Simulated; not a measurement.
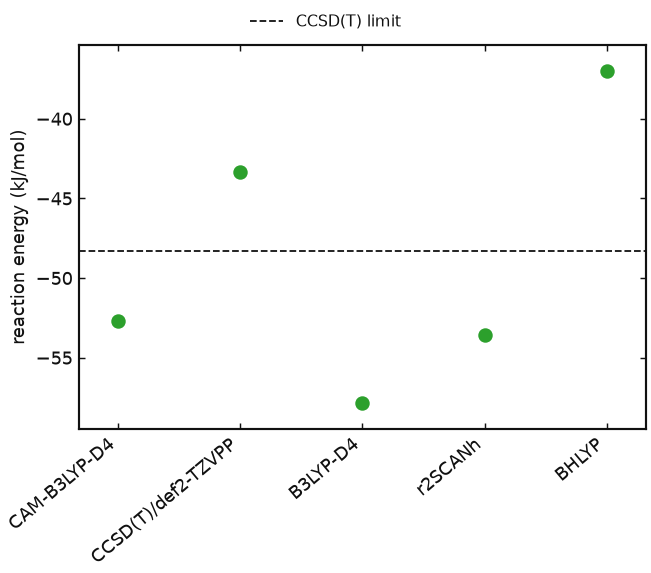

Electronic reaction energy of SiH₂O₂Cl₂ (O[Si](O)(Cl)Cl) + F ([F]) [doublet] → SiHO₂Cl₂ ([O][Si](O)(Cl)Cl) [doublet] + HF (F) (SMILES in brackets) at several levels (functionals in def2-TZVPP unless a basis is named), isolated molecules at PBE0-D4 triple-zeta geometries, minima by their frequencies, no zero-point or thermal terms. The line is frozen-core CCSD(T) at the basis limit (MP2 extrapolated from triple and quadruple zeta, plus CCSD(T) less MP2 in a smaller set). No dispersion term is added to r2SCANh and BHLYP. The distance of CCSD(T)/def2-TZVPP to the limit includes basis error. The limit lies 5.0 kJ/mol from CCSD(T)/def2-TZVPP, so the line itself is uncertain by a part of that.

### Which level comes closest to the line (CCSD(T) limit), and which misses most?

Closest CAM-B3LYP-D4 (−52.7 kJ/mol), against −48.3 kJ/mol; farthest BHLYP (−37.0 kJ/mol).

### What do zero-point energy and temperature add?

Zero-point change −5.5 kJ/mol; at 298.15 K and 1 bar the CCSD(T) limit plus thermal terms gives an enthalpy of reaction of −52.8 and a free energy of −55.8 kJ/mol (harmonic PBE0-D4 modes, ideal gas).
